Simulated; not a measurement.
# Cr2CS2 MXene bilayer (AA) in a perpendicular field

What dipole does a perpendicular field induce in the Cr2CS2 MXene bilayer (AA)? A positive field points along +c.

Method: plane-wave DFT, PBE+U-D4, built-in PAW, in the first sound run; inputs show where later runs differ.

In doubt: warnings of the run leave room for a lower electronic state, so energies may not be the lowest and differences between runs may mislead.

**1. The structure**

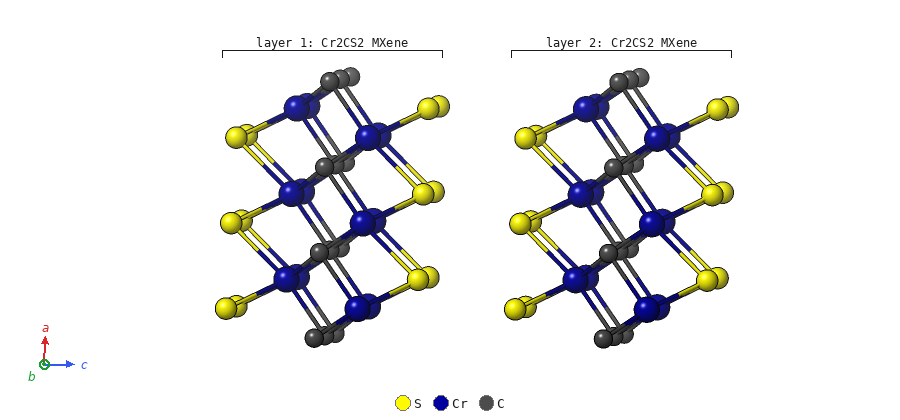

The cell as given, from the side, with the c axis across the page (sulfur yellow, chromium blue, carbon dark grey). 3×2×1 cells are drawn. Some periodic images of atoms are drawn too.

The cell holds 10 atoms: 4 S, 4 Cr and 2 C. Cell: a = 2.836 Å, b = 2.836 Å, c = 58.843 Å, α = 90.0°, β = 90.0°, γ = 120.0°. Regions: layer 1: Cr2CS2 MXene, 5 atoms (2 S, 2 Cr and 1 C); layer 2: Cr2CS2 MXene, 5 atoms (2 S, 2 Cr and 1 C). Vacuum lies along c.

**2. Relaxation**

The starting cell is a guess, so the in-plane lattice and the atoms are relaxed first, with the slab cut off from its images along the normal.

File input.yaml:

```yaml
crystal:
  lattice:
    - [2.835976, 0.0, 0.0]
    - [-1.417988, 2.4560272605, 0.0]
    - [0.0, 0.0, 58.8427554707]
  atoms:
    - { symbol: S, position: [0.3333333333, 0.6666666667, 0.3815253011] }
    - { symbol: Cr, position: [0.6666666667, 0.3333333333, 0.4090000222], spin: 2.0 }
    - { symbol: C, position: [0.0, 0.0, 0.4280168164] }
    - { symbol: Cr, position: [0.3333333333, 0.6666666667, 0.4470336107], spin: 2.0 }
    - { symbol: S, position: [0.6666666667, 0.3333333333, 0.4745083318] }
    - { symbol: S, position: [0.3333333333, 0.6666666667, 0.5254916682] }
    - { symbol: Cr, position: [0.6666666667, 0.3333333333, 0.5529663893], spin: -2.0 }
    - { symbol: C, position: [0.0, 0.0, 0.5719831836] }
    - { symbol: Cr, position: [0.3333333333, 0.6666666667, 0.5909999778], spin: -2.0 }
    - { symbol: S, position: [0.6666666667, 0.3333333333, 0.6184746989] }
  periodic: [true, true, false]
magnetization:
  spin_polarized: true
kpoints:
  mp_grid: { grid: [12, 12, 1] }
hamiltonian:
  xc: pbe
  dispersion: d4
  hubbard: { sites: [{ species: Cr, l: d, u_eff: 2.0 }] }
scf:
  occupations: { method: fermi_dirac, width: 0.05 }
  convergence: { dr2_threshold: 1.0e-09 }
relax:
  f_tol: 0.004
  max_steps: 90
  cell: {}
output:
  write_potential: true
  write_density: true
  volumetric_format: npy
```

On the command line:

```sh
$ dft run input.yaml --threads 4 --pin off --max-ram 6144MiB --backend cpu --events-out ev --progress --plain --runs-dir out
```

Numbers of over 12 decimals in the logs are rounded to 6 here.

Log:

```text
Warning: relax.cell: scf.convergence.dr2_threshold = 1e-9 eV is looser than the 1.74442274133e-10 eV advised for a relaxation that steers and ends on the stress (1e-10 eV for each atom of the cell: 10, times the square of relax.cell.stress_2d_tol = 0.05 N/m over 23.9 Å (the atoms' height at the walk's start and 5 Å past either face), 2.088e-2 GPa, over a crystal's default 0.05). What an SCF threshold leaves in a stress goes as its square root, and in the free energy as the threshold itself, and one threshold admits the most on a small cell: [figures from the program's tests cut] Set scf.convergence.dr2_threshold to 1.74442274133e-10 eV or tighter. [rest of the remark cut]
S: projections on atomic orbitals take those of the free atom [Ne] 3s2 3p4, of charge +0.00 (hamiltonian.pseudopotentials.projection_atoms); the dataset's partial waves leave at most 1.6e-7 of an orbital's norm unspanned inside its sphere
Cr: projections on atomic orbitals take those of the free atom [Ne] 3s2 3p6 3d5 4s1, of charge +0.00 (hamiltonian.pseudopotentials.projection_atoms); the dataset's partial waves leave at most 7.0e-7 of an orbital's norm unspanned inside its sphere
C: projections on atomic orbitals take those of the free atom [He] 2s2 2p2, of charge +0.00 (hamiltonian.pseudopotentials.projection_atoms); the dataset's partial waves leave at most 3.7e-9 of an orbital's norm unspanned inside its sphere
Engine: dft, x86_64-unknown-linux-gnu
Pseudopotentials: kind: paw
Pseudopotential: S, paw, valence charge 6, recommended cutoff 420 eV (normal), S.paw
Pseudopotential: Cr, paw, valence charge 14, recommended cutoff 420 eV (normal), Cr.paw
Pseudopotential: C, paw, valence charge 4, recommended cutoff 420 eV (normal), C.paw
Functional definition: PBE
  parameter kappa = 0.804
  parameter beta = 0.066725
  exchange = pbe_x(kappa = kappa, mu = beta*pi^2/3)
  correlation = pbe_c(beta = beta)
Crystal: 10 atoms, lattice volume = 409.854 Å³
Basis set: ecut = 420 eV, 8081 PW (Γ), exchange–correlation on 40×40×800 points (8 copies of the dense FFT grid, shifted against one another)
Bands: 58, of which v1, the nominal top of the filled ones, is band 44 counted from 1 (43 counted from 0)
Symmetry: 6 space group operations
Space group: P3m1 (ITA 156), of the structure as read, at distance tolerance 7.4e-5 Å
Magnetic group: BNS 164.87 (UNI 1317), of the structure as read, at distance tolerance 7.4e-5 Å
k-points: 19 of 144 (time reversal used)
Non-local potential: S, projectors of the file, l = 0: 2, l = 1: 2, l = 2: 2
Non-local potential: Cr, projectors of the file, l = 0: 3, l = 1: 2, l = 2: 3, l = 3: 1
Non-local potential: C, projectors of the file, l = 0: 2, l = 1: 2, l = 2: 1
PAW form: soft (Blöchl's): semilocal exchange-correlation on the pseudo side does not see the compensation charge
PAW one-centre angular grid: S, 110 points (default); XC on 64 Gauss nodes
PAW one-centre angular grid: Cr, 590 points (default); XC on 64 Gauss nodes
PAW one-centre angular grid: C, 110 points (default); XC on 64 Gauss nodes
Initial density: superposition of atomic densities (neutral atoms: chi_scale 0, normalization atom)
Starting moments: Σ|m| = 8 μB on 4 of 10 sites
Starting magnetic order: antiferromagnet; an inversion exchanges its spin sublattices: spin-degenerate at every k-point
Initial wavefunctions: pseudopotential atomic-orbital guess
Functional: x = pbe(κ = 0.804, μ = 0.219515), c = pbe(β = 0.066725)
SCF iter   1: F=—  HF=-17632.965226 eV  |F-HF|=—  |Δ(HF+E_count)|=         —  Δρ=7.11e-2 (↑7.11e-2 ↓7.11e-2)  dr2=8.39e1  dr2_m=1.53e0  M=0.000 μB ∫|m|=5.308 μB  β_m=0.30  ethr=3.10e-3  ⟨swp⟩=11.0  Hψ=14798  notcnv=0  defer=26
preconditioner: auto → none  [metal: Δε(μ)=0.097 eV  Ē_g=9.234 eV  σ=0.050 eV  W_gap=0.45  n_scr=38 (ndim 8)  ℏωp=13.7 eV  f_vac=0.700  D(μ)=4.43/eV (n_scr^D=26)  sad-step TF]
SCF iter   2: F=—  HF=-17619.705217 eV  |F-HF|=—  |Δ(HF+E_count)|=    1.33e1  Δρ=1.96e-2 (↑1.96e-2 ↓1.96e-2)  dr2=2.69e1  dr2_m=2.14e-1  M=0.000 μB ∫|m|=7.032 μB  β_m=1.00  ethr=3.10e-3  ⟨swp⟩=5.1  Hψ=7211  notcnv=0  defer=92
SCF iter   3: F=—  HF=-17626.610265 eV  |F-HF|=—  |Δ(HF+E_count)|=    6.91e0  Δρ=3.87e-2 (↑3.87e-2 ↓3.83e-2)  dr2=1.11e2  dr2_m=4.29e-1  M=-0.026 μB ∫|m|=5.639 μB  β_m=0.30  ethr=3.10e-3  ⟨swp⟩=6.8  Hψ=7403  notcnv=0  defer=136
SCF iter   4: F=—  HF=-17619.095830 eV  |F-HF|=—  |Δ(HF+E_count)|=    7.51e0  Δρ=3.19e-2 (↑3.05e-2 ↓3.19e-2)  dr2=8.20e1  dr2_m=7.06e-1  M=0.204 μB ∫|m|=6.541 μB  β_m=0.30  ethr=3.10e-3  ⟨swp⟩=5.8  Hψ=6573  notcnv=0  defer=96
SCF iter   5: F=—  HF=-17618.242699 eV  |F-HF|=—  |Δ(HF+E_count)|=   8.53e-1  Δρ=2.94e-2 (↑2.23e-2 ↓2.94e-2)  dr2=2.35e2  dr2_m=6.67e-1  M=-1.451 μB ∫|m|=6.833 μB  β_m=0.30  ethr=3.10e-3  ⟨swp⟩=4.3  Hψ=3888  notcnv=0  defer=116
SCF iter   6: F=—  HF=-17630.409167 eV  |F-HF|=—  |Δ(HF+E_count)|=    1.22e1  Δρ=9.04e-2 (↑5.72e-2 ↓9.04e-2)  dr2=3.05e3  dr2_m=2.19e0  M=1.195 μB ∫|m|=4.550 μB  β_m=0.30  ethr=3.10e-3  ⟨swp⟩=6.1  Hψ=5632  notcnv=0  defer=120
SCF iter   7: F=—  HF=-17618.934089 eV  |F-HF|=—  |Δ(HF+E_count)|=    1.15e1  Δρ=2.88e-2 (↑2.57e-2 ↓2.88e-2)  dr2=4.02e1  dr2_m=4.46e-1  M=0.579 μB ∫|m|=6.227 μB  β_m=0.30  ethr=3.10e-3  ⟨swp⟩=4.4  Hψ=4710  notcnv=0  defer=130
SCF iter   8: F=—  HF=-17618.156902 eV  |F-HF|=—  |Δ(HF+E_count)|=   7.77e-1  Δρ=2.93e-2 (↑2.93e-2 ↓1.85e-2)  dr2=5.12e1  dr2_m=3.49e-1  M=0.391 μB ∫|m|=6.200 μB  β_m=0.30  ethr=3.10e-3  ⟨swp⟩=3.8  Hψ=4060  notcnv=0  defer=95
SCF iter   9: F=—  HF=-17617.638107 eV  |F-HF|=—  |Δ(HF+E_count)|=   5.19e-1  Δρ=1.58e-2 (↑1.58e-2 ↓1.12e-2)  dr2=1.88e1  dr2_m=1.79e-1  M=0.736 μB ∫|m|=6.431 μB  β_m=0.30  ethr=3.10e-3  ⟨swp⟩=3.8  Hψ=4286  notcnv=0  defer=110
SCF iter  10: F=—  HF=-17617.468980 eV  |F-HF|=—  |Δ(HF+E_count)|=   1.69e-1  Δρ=5.87e-3 (↑5.87e-3 ↓2.00e-3)  dr2=2.48e0  dr2_m=3.03e-2  M=0.321 μB ∫|m|=6.454 μB  β_m=1.00  ethr=3.10e-3  ⟨swp⟩=2.6  Hψ=2977  notcnv=0  defer=109
SCF iter  11: F=—  HF=-17617.488737 eV  |F-HF|=—  |Δ(HF+E_count)|=   1.98e-2  Δρ=2.05e-3 (↑1.65e-3 ↓2.05e-3)  dr2=4.90e-1  dr2_m=7.03e-3  M=0.173 μB ∫|m|=6.572 μB  β_m=0.30  ethr=2.82e-3  ⟨swp⟩=1.6  Hψ=2424  notcnv=0  defer=99
SCF iter  12: F=—  HF=-17617.514334 eV  |F-HF|=—  |Δ(HF+E_count)|=   2.56e-2  Δρ=2.32e-3 (↑2.32e-3 ↓2.08e-3)  dr2=9.75e-2  dr2_m=1.39e-2  M=0.034 μB ∫|m|=6.579 μB  β_m=0.30  ethr=5.57e-4  ⟨swp⟩=2.4  Hψ=2889  notcnv=0  defer=106
[...]
SCF iter  37: F=—  HF=-17619.577028 eV  |F-HF|=—  |Δ(HF+E_count)|=   4.17e-7  Δρ=8.83e-6 (↑5.77e-6 ↓8.83e-6)  dr2=8.05e-6  dr2_m=7.77e-8  M=0.000 μB ∫|m|=12.324 μB  β_m=0.16  ethr=4.53e-9  ⟨swp⟩=2.6  Hψ=2971  notcnv=0  defer=145
SCF iter  38: F=—  HF=-17619.577027 eV  |F-HF|=—  |Δ(HF+E_count)|=   2.21e-7  Δρ=6.24e-6 (↑4.60e-6 ↓6.24e-6)  dr2=1.66e-6  dr2_m=5.81e-8  M=0.000 μB ∫|m|=12.324 μB  β_m=0.13  ethr=4.53e-9  ⟨swp⟩=2.0  Hψ=2494  notcnv=0  defer=145
SCF iter  39: F=—  HF=-17619.577027 eV  |F-HF|=—  |Δ(HF+E_count)|=   6.22e-9  Δρ=4.43e-6 (↑4.21e-6 ↓4.43e-6)  dr2=2.49e-6  dr2_m=4.95e-8  M=-0.000 μB ∫|m|=12.324 μB  β_m=0.12  ethr=1.89e-9  ⟨swp⟩=2.0  Hψ=2400  notcnv=0  defer=145
SCF iter  40: F=—  HF=-17619.577027 eV  |F-HF|=—  |Δ(HF+E_count)|=   6.52e-9  Δρ=4.38e-6 (↑4.38e-6 ↓2.24e-6)  dr2=4.24e-7  dr2_m=3.28e-8  M=0.000 μB ∫|m|=12.324 μB  β_m=0.12  ethr=1.89e-9  ⟨swp⟩=1.1  Hψ=2068  notcnv=0  defer=145
SCF iter  41: F=—  HF=-17619.577027 eV  |F-HF|=—  |Δ(HF+E_count)|=  8.44e-10  Δρ=2.81e-6 (↑2.81e-6 ↓1.94e-6)  dr2=5.63e-8  dr2_m=2.01e-8  M=-0.000 μB ∫|m|=12.324 μB  β_m=0.19  ethr=4.82e-10  ⟨swp⟩=1.9  Hψ=2576  notcnv=0  defer=145
SCF iter  42: F=—  HF=-17619.577027 eV  |F-HF|=—  |Δ(HF+E_count)|=   1.56e-8  Δρ=2.79e-6 (↑1.45e-6 ↓2.79e-6)  dr2=9.61e-8  dr2_m=1.42e-8  M=-0.000 μB ∫|m|=12.324 μB  β_m=0.15  ethr=6.39e-11  ⟨swp⟩=2.8  Hψ=3678  notcnv=0  defer=145
SCF iter  43: F=—  HF=-17619.577027 eV  |F-HF|=—  |Δ(HF+E_count)|=  1.46e-10  Δρ=1.70e-6 (↑1.70e-6 ↓1.35e-6)  dr2=3.95e-8  dr2_m=8.28e-9  M=0.000 μB ∫|m|=12.324 μB  β_m=0.16  ethr=6.39e-11  ⟨swp⟩=2.6  Hψ=2905  notcnv=0  defer=145
SCF iter  44: F=—  HF=-17619.577027 eV  |F-HF|=—  |Δ(HF+E_count)|=   1.34e-9  Δρ=1.06e-6 (↑1.06e-6 ↓9.70e-7)  dr2=4.73e-9  dr2_m=3.71e-9  M=-0.000 μB ∫|m|=12.324 μB  β_m=0.19  ethr=4.48e-11  ⟨swp⟩=1.9  Hψ=2570  notcnv=0  defer=145
SCF iter  45: F=—  HF=-17619.577027 eV  |F-HF|=—  |Δ(HF+E_count)|=   1.74e-9  Δρ=8.17e-7 (↑8.17e-7 ↓5.98e-7)  dr2=2.31e-8  dr2_m=1.72e-9  M=0.000 μB ∫|m|=12.325 μB  β_m=0.16  ethr=5.38e-12  ⟨swp⟩=3.3  Hψ=4058  notcnv=0  defer=145  recentre
SCF iter  46: F=—  HF=-17619.577027 eV  |F-HF|=—  |Δ(HF+E_count)|=  3.27e-11  Δρ=3.88e-7 (↑3.88e-7 ↓3.41e-7)  dr2=1.18e-9  dr2_m=4.57e-10  M=-0.000 μB ∫|m|=12.325 μB  β_m=0.20  ethr=5.38e-12  ⟨swp⟩=2.5  Hψ=3220  notcnv=0  defer=145
SCF iter  47: F=—  HF=-17619.577027 eV  |F-HF|=—  |Δ(HF+E_count)|=  1.82e-11  Δρ=2.54e-7 (↑2.31e-7 ↓2.54e-7)  dr2=3.05e-9  dr2_m=2.20e-10  M=-0.000 μB ∫|m|=12.325 μB  β_m=0.24  ethr=1.14e-12  ⟨swp⟩=2.8  Hψ=4648  notcnv=0
SCF iter  48: F=—  HF=-17619.577027 eV  |F-HF|=—  |Δ(HF+E_count)|=  5.17e-10  Δρ=3.37e-7 (↑3.37e-7 ↓3.16e-7)  dr2=4.53e-8  dr2_m=1.11e-10  M=0.000 μB ∫|m|=12.325 μB  β_m=0.15  ethr=1.34e-12  ⟨swp⟩=2.3  Hψ=2737  notcnv=0  defer=145  recentre
SCF iter  49: F=-17619.577027 eV  HF=-17619.577027 eV  |F-HF|=8.88e-10  |Δ(HF+E_count)|=  3.13e-10  Δρ=1.77e-7 (↑1.77e-7 ↓1.76e-7)  dr2=7.49e-10  dr2_m=9.87e-11  M=-0.000 μB ∫|m|=12.325 μB  ethr=1.14e-12  ⟨swp⟩=1.5  Hψ=5504  notcnv=0
SCF 1 converged in 49 iterations: F = -17619.577027 eV  dr2 = 7.49e-10
a single-point calculation of the run's input, under the relaxation's own `scf.mixing.negative_modes` where the relaxation goes by `scf.lower_state_search: light` itself or types `scf.max_iter`, was made at the relaxed geometry, from the atoms, in 49 SCF iterations in all. It converged +0.0 meV from the relaxation's final energy, with moments (-0.22, 2.19, -0.40, 2.19, -0.22, 0.22, -2.19, 0.40, -2.19, 0.22 Bohr magnetons, atom by atom), which does not count as lower, and the relaxation's result stands. No further magnetic order was relaxed to its end, and one can end lower (see `relax.adjacent_minimum`).
SCF converged after 10 iterations
Magnetization: -0.0000 μB (44.0000 up, 44.0000 down)
Absolute magnetization: 12.3239 μB (∫|ρ↑−ρ↓|, with the PAW one-centre terms)
Spin contamination: 5.1349 ħ² per cell (⟨S²⟩ above its minimum at these occupations)
Per-site moments (μB) at R_I (Å): [(0.221649, 0.964242), (-2.190359, 0.873804), (0.399173, 0.873414), (-2.188836, 0.873414), (0.215520, 0.963382), (-0.215520, 0.963382), (2.188836, 0.873414), (-0.399173, 0.873414), (2.190359, 0.873804), (-0.221649, 0.964242)]
Free energy (F): -17619.577027 eV
Harris-Foulkes:  -17619.577027 eV  (|F-HF|=2.07e-7)
Internal energy: -17619.555903 eV  (E = F + TS)
E sigma→0 (E₀):  -17619.566465 eV
Entropy (-TS):   -0.021124 eV (-2.112 meV/atom)
Fermi energy:    -5.888754 eV
--- Per-component energies (eV) ---
  E_band       = -2383.784374
  E_kinetic    = 1971.189802
  E_local      = -803332.967148  (includes V_loc(G=0)·N_el)
  E_nonlocal   = 490.799705
  E_hartree    = 400333.873523
  E_xc         = -1041.936010
  E_vxc        = -1179.710161  (∫ρ·V_xc dr)
  E_hubbard    = 6.473010  (on-site DFT+U / exact-exchange correction)
  E_vhub       = -6.605889  (the Hubbard potential's part of the band-sum identity)
  E_paw        = -7383.481037  (= ΣΔE_a)
  E_vpaw       = -994.233363  (= ΣTr[D̂ρ^β])
  E_aug_tail   = 0.001478  (compensation charges beyond the density's cutoff)
  E_ewald      = 391339.762909
  E_disp       = -3.272136  (pairwise vdW)
  E_smearing   = -0.021124  (= −TS)
  E_closure    = -0.000000  (closes the sum)
  Σ components = -17619.577027   (vs F -17619.577027, Δ=0.00e0)
--- Forces (eV/Å), atoms counted from 1 ---
  atom   1  S      0.00000000     0.00000000     0.00114482
  atom   2  Cr     0.00000000     0.00000000     0.00166932
  atom   3  C     -0.00000000     0.00000000    -0.00158999
  atom   4  Cr     0.00000000     0.00000000     0.00062128
  atom   5  S      0.00000000     0.00000000     0.00082895
  atom   6  S     -0.00000000    -0.00000000    -0.00082952
  atom   7  Cr    -0.00000000     0.00000000    -0.00062229
  atom   8  C      0.00000000     0.00000000     0.00158678
  atom   9  Cr     0.00000000     0.00000000    -0.00166395
  atom  10  S     -0.00000000     0.00000000    -0.00114435
  max |Σ_I F_I| component: 1.05e-6 eV/Å
--- 2D stress c σ (N/m, compression-positive) ---
       -0.037490       0.000000       0.000000
        0.000000      -0.037490       0.000000
        0.000000       0.000000      -0.000000
  P = ½ c Tr σ = -0.0375 N/m
--- Band table (eV; the first three rows and the last of 38) ---
  k-point 0 ↑: bands = [... 40 lower, -6.3954, -5.1435, -5.1435, -4.6800, -4.6800, -4.5976, -4.5976, -4.3434, ... 10 higher]
  k-point 1 ↑: bands = [... 40 lower, -6.2553, -5.9550, -5.5999, -4.9728, -4.6665, -4.4455, -4.1702, -4.1344, ... 10 higher]
  k-point 2 ↑: bands = [... 40 lower, -6.8026, -6.4473, -6.1586, -5.4147, -4.6992, -4.6884, -4.5509, -3.7840, ... 10 higher]
  k-point 18 ↓: bands = [... 40 lower, -7.0747, -7.0694, -6.8382, -6.1198, -6.1085, -5.4335, -3.9045, -3.4684, ... 10 higher]
  the weakly bound empty levels are not read free of the cell's end (hubbard_term)
--- Relaxed structure (9 steps of the walk, 9 accepted, 2 SCFs on fresh bases) ---
  F+E_penalty+E_count = -17619.57702737 eV   max|allowed force component| = 1.669e-3 eV/Å   (the final SCF, on the basis selected at the relaxed cell)
  cell:  # Å, volume = 499.4326 Å³
    - [3.130593, 0, 0]
    - [-1.565297, 2.711173, 0]
    - [0, 0, 58.8427554707]
  atoms:
    - { symbol: S, position: [0.333333, 0.666667, 0.386402] }
    - { symbol: Cr, position: [0.666667, 0.333333, 0.411594] }
    - { symbol: C, position: [1.0420922454027877e-18, 2.084184490800236e-18, 0.430367] }
    - { symbol: Cr, position: [0.333333, 0.666667, 0.449111] }
    - { symbol: S, position: [0.666667, 0.333333, 0.474246] }
    - { symbol: S, position: [0.333333, 0.666667, 0.525754] }
    - { symbol: Cr, position: [0.666667, 0.333333, 0.550889] }
    - { symbol: C, position: [-1.0420887303246345e-18, -2.0841774606486747e-18, 0.569633] }
    - { symbol: Cr, position: [0.333333, 0.666667, 0.588406] }
    - { symbol: S, position: [0.666667, 0.333333, 0.613598] }
```

Wall time 15 min (4 threads of Intel Xeon 6975P-C (Granite Rapids), shared host); peak memory 2.6 GiB; 61 min of CPU time.

Step by step:

| step | energy less that of the first step (eV) | largest force component (eV/Å) | volume (Å³) |
| --- | --- | --- | --- |
| 1 | 0.0000 | 0.5671 | 409.85 |
| 2 | -1.2377 | 1.0067 | 448.35 |
| 3 | -1.8967 | 0.2392 | 491.11 |
| 4 | -1.9244 | 0.0618 | 493.27 |
| 5 | -1.9245 | 0.1070 | 493.72 |
| 6 | -1.9254 | 0.0101 | 493.83 |
| 7 | -1.9254 | 0.0040 | 493.90 |
| 8* | -2.0146 | 0.0120 | 493.90 |
| 9 | -2.0197 | 0.0036 | 498.38 |
| 10 | -2.0197 | 0.0016 | 499.43 |
| 11* | -2.0209 | 0.0017 | 499.43 |
| 11* | -2.0209 | 0.0017 | 499.43 |

Relaxation steps marked * repeat the geometry before them on a plane-wave basis chosen anew for their cell, so energy and pressure can jump there.

The run keeps the 6 symmetry operations that it works with, so distortions that break them were not tested.

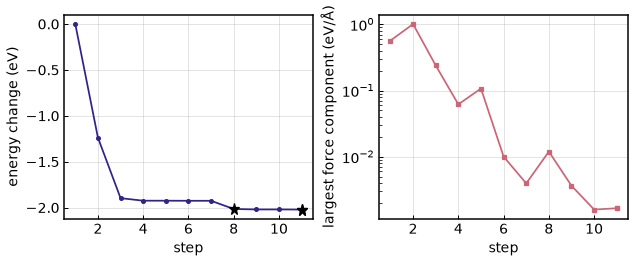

Energy and largest force along the relaxation. Stars mark steps on a basis chosen anew.

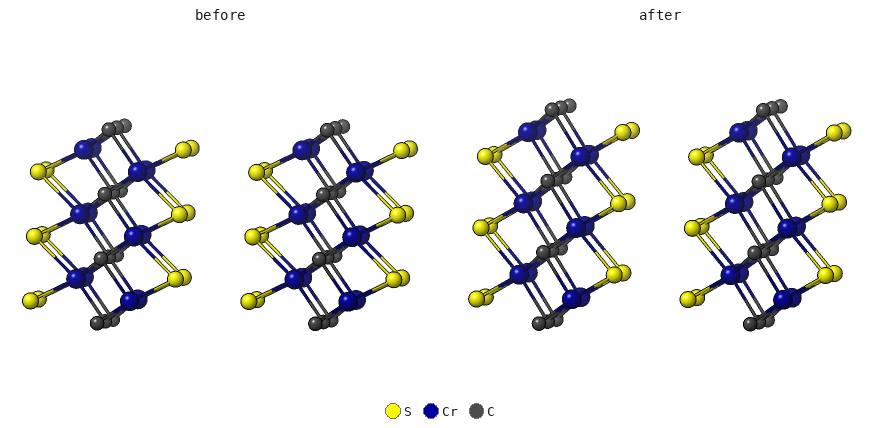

The structure before and after the relaxation, drawn at the same scale.

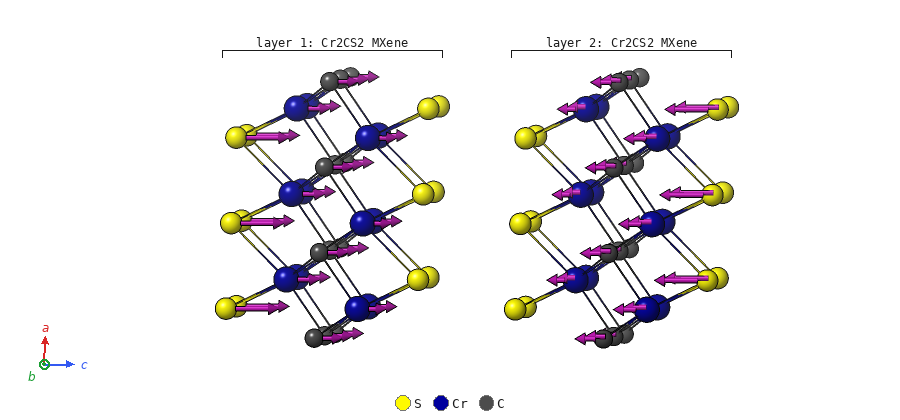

Displacements in the relaxation, exaggerated, measured against the changing cell; the longest in the cell stands for 0.29 Å. 3×2×1 cells are drawn. Some periodic images of atoms are drawn too.

| cell as run | before | after | change |
| --- | --- | --- | --- |
| a (Å) | 2.836 | 3.131 | +10.4 % |
| b (Å) | 2.836 | 3.131 | +10.4 % |

The atoms that moved most (Å, along periodic axes as changes of fractional coordinates times the final cell, across vacuum about the mean position):

| atom | dx | dy | dz | length |
| --- | --- | --- | --- | --- |
| S10 | 0.000 | 0.000 | -0.287 | 0.287 |
| S1 | 0.000 | 0.000 | 0.287 | 0.287 |
| Cr9 | 0.000 | 0.000 | -0.153 | 0.153 |
| Cr2 | 0.000 | 0.000 | 0.153 | 0.153 |
| C3 | 0.000 | 0.000 | 0.138 | 0.138 |
| C8 | 0.000 | 0.000 | -0.138 | 0.138 |
| Cr4 | 0.000 | 0.000 | 0.122 | 0.122 |
| Cr7 | 0.000 | 0.000 | -0.122 | 0.122 |

Numbers from this step:

```
energy at zero smearing : -17619.5665 eV
```

[end of part 1 of 3]

[Logs are printed without paths, hosts, clocks, repeated set-up lines and the standing remarks that a program may print on its own settings, such as how far it seeks lower states.]

[Hosts, paths, dates, database ids (printed as entryN), source tags and the programs' standing remarks are cut or masked in the printed files.]

[Maps of the electrostatic potential energy from the program leave out the sawtooth potential of an applied field or a dipole correction, so their vacuum need not be flat; planar profiles and work functions include it.]
